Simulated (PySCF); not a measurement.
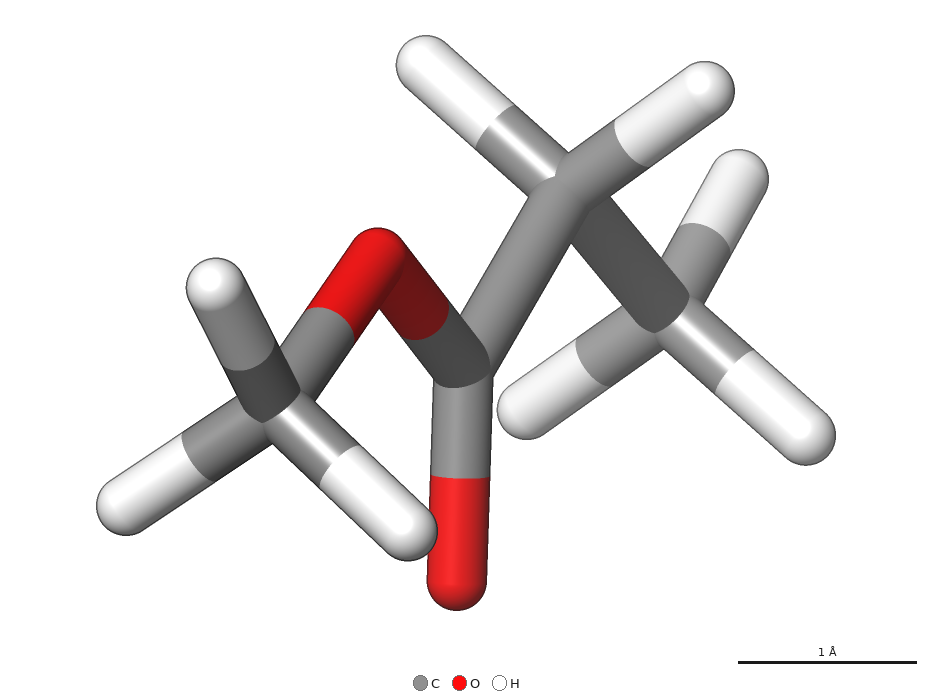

The picture shows a molecular structure as a stick model. Every bond is drawn as one stick, whatever its order.

The computed structure is the end point of a GFN2-xTB optimisation. No frequency run is at hand to confirm it as a minimum.

Identify the structure.

It has 14 atoms: 4 carbon, 8 hydrogen and 2 oxygen (C4H8O2). Its SMILES string is `CCC(=O)OC`. It has no ring. Among its groups: ester. This geometry has Cs symmetry. Coordination: 3 C tetrahedral; 1 C trigonal planar; 1 O bent.

The parts below concern this one geometry. Atoms keep their numbers from picture to picture.

Electronic properties

No frequency run is at hand to confirm it as a minimum. Level of theory: PBE0/pcSseg-1, gas phase (PySCF 2.14.0).

Question: What is the dipole moment?

Answer: 1.75 D.

Question: What is the HOMO energy (Kohn–Sham orbital)?

Answer: −7.97 eV.

Question: Give the LUMO energy (Kohn–Sham orbital) at this level.

Answer: 0.48 eV.

NMR shielding

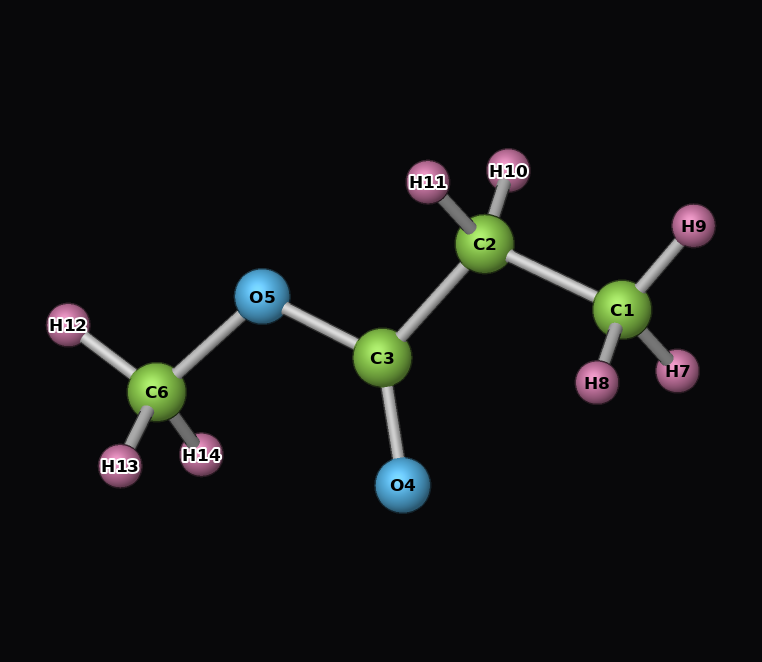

The questions are on isotropic NMR shieldings of the O atoms. No frequency run is at hand to confirm it as a minimum. Method: GIAO PBE0/pcSseg-1 NMR shielding, non-relativistic, gas phase (PySCF 2.14.0).

List the isotropic NMR shieldings of the O atoms.

```json
{"atom": "O4", "σ (ppm)": "−102.5"}
{"atom": "O5", "σ (ppm)": "149.0"}
```

Bond orders

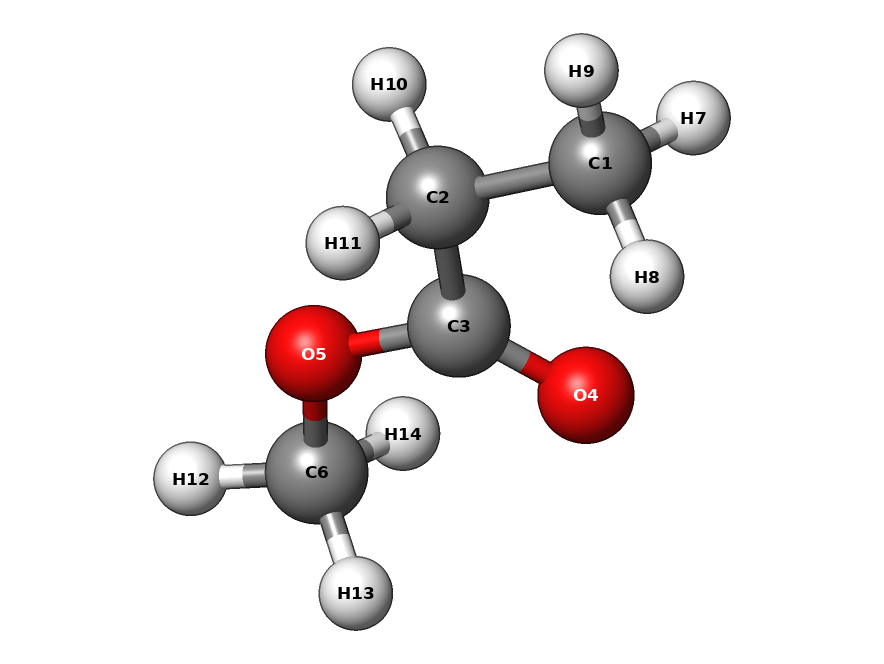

Every bond is drawn as one stick. No frequency run is at hand to confirm it as a minimum. Method: PBE0/pcSseg-1 (PySCF 2.14.0).

Question: Which bond has the highest Mayer bond order?

Answer: C3–O4, 1.96, at a length of 1.201 Å.

List the Mayer bond orders of C1–C2, C1–H7, C1–H9, C2–C3, C2–H10, C3–O4, C3–O5, O5–C6, C6–H12, C6–H13 (one bond of each equivalent set).

```
  bond  Mayer order  length (Å)
 C1–C2         1.06       1.522
 C1–H7         0.96       1.087
 C1–H9         0.96       1.087
 C2–C3         0.96       1.512
C2–H10         0.93       1.092
 C3–O4         1.96       1.201
 C3–O5         1.09       1.343
 O5–C6         0.87       1.421
C6–H12         0.97       1.087
C6–H13         0.96       1.092
```

Quadrupole coupling

No frequency run is at hand to confirm it as a minimum. Electric field gradients from the ground-state density, PBE0/pcSseg-1 (PySCF 2.14.0), non-relativistic apart from any core potentials.

Give the largest field-gradient component, the quadrupole coupling constant and the asymmetry for 17O at O4 (Q = −25.6 mb), 17O at O5 (Q = −25.6 mb).

| atom | V_zz (a.u.) | e²qQ/h (MHz) | η |
| --- | --- | --- | --- |
| O4 | −1.611 | 9.69 | 0.22 |
| O5 | 1.734 | −10.43 | 0.40 |

Timing: the PBE0/pcSseg-1 NMR shielding run behind this (14 atoms in its input) took 11 s of wall time on one thread (processor not recorded).
